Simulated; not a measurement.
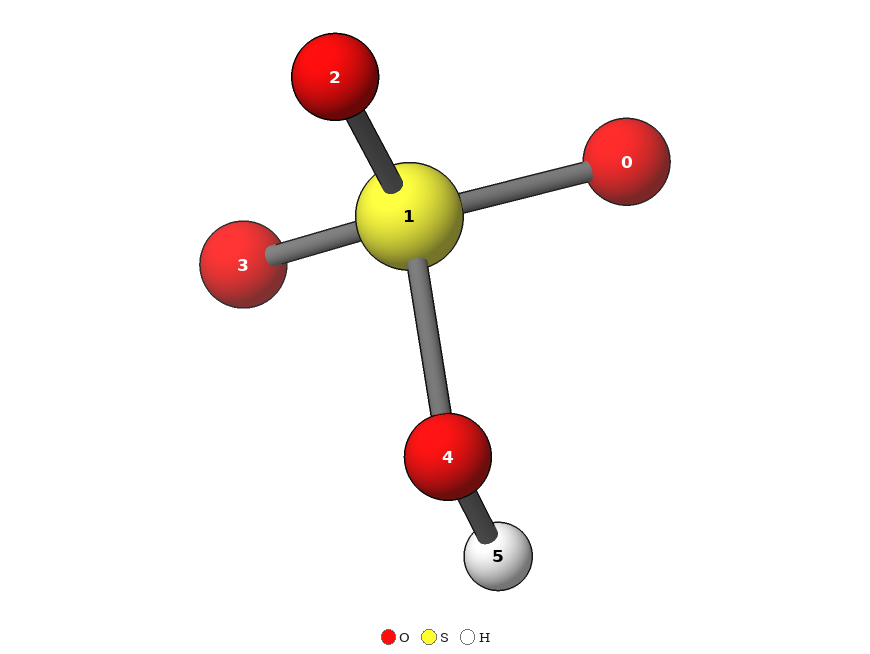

The structure as it stands in the input. Atoms are numbered from 0, in the order of the input.

The calculation was set up as follows.

```yaml
crystal:
  periodic: [false, false, false]
  atoms:
    - {symbol: O, position_ang: [-0.488785, -0.770338, 1.249913]}
    - {symbol: S, position_ang: [0.158745, -0.423450, -0.002761]}
    - {symbol: O, position_ang: [1.572977, -0.705777, -0.068142]}
    - {symbol: O, position_ang: [-0.606836, -0.799326, -1.178091]}
    - {symbol: O, position_ang: [0.147875, 1.229894, -0.021952]}
    - {symbol: H, position_ang: [-0.783976, 1.468996, 0.021034]}
basis:
  gaussian: {orbitals: "6-31G*"}
total_charge: -1
hamiltonian: {xc: {name: BLYP}, dispersion: d3bjatm}
md: {timestep: 1 fs, n_steps: 30, ensemble: nve, temperature: 1000, initial_velocities: maxwell_boltzmann, seed: 476}
```

It was started with:

```sh
dft run in.yaml --threads 2 --pin off --events-out ev --progress --plain --max-ram 32768MiB --backend cpu
```

What the program printed (its end):

```
mean field -19037.57245095 eV, -699.6178834422 hartree, gradient 9.0e-5 eV, S^2 0.000000; 1 other end points of the search recorded, 0 dependent functions left out
the calculation of the forces begins
reference -19037.57265394 eV, -699.6178909021 hartree; 25, 25 occupied and 56, 56 virtual orbitals, 798 factors
md step    30: t =    30.00 fs  T =   799.7 K  F+E_penalty+E_count = -19037.82432134 eV  E_kin = 0.413469 eV  conserved = -19037.41085229 eV  (27 SCF iters, 3 dispersion substeps)
Total energy: -19037.82452433 eV, -699.6271469683 hartree
Atom 0 at    -0.522270    -0.782461     1.281756 Å, force     0.064296    -0.104830     0.344714 eV/Å
Atom 1 at     0.170292    -0.500746    -0.017984 Å, force    -0.603651     2.400828     0.711047 eV/Å
Atom 2 at     1.633200    -0.776164    -0.041070 Å, force     0.519363    -0.108337    -0.105408 eV/Å
Atom 3 at    -0.612444    -0.849029    -1.223468 Å, force    -0.193119    -0.249791    -0.853724 eV/Å
Atom 4 at     0.046378     1.504235    -0.055909 Å, force    -0.190411    -2.593723    -4.793028 eV/Å
Atom 5 at     0.124356     1.671577     0.829294 Å, force     0.403521     0.655853     4.696398 eV/Å
Dipole moment:     0.053756     0.066399     0.237554 e Å
```

Self-consistency was reached.

The run behind this (6 atoms in its input) took 73 s of wall time on 2 threads (processor not recorded). The program was a development build.
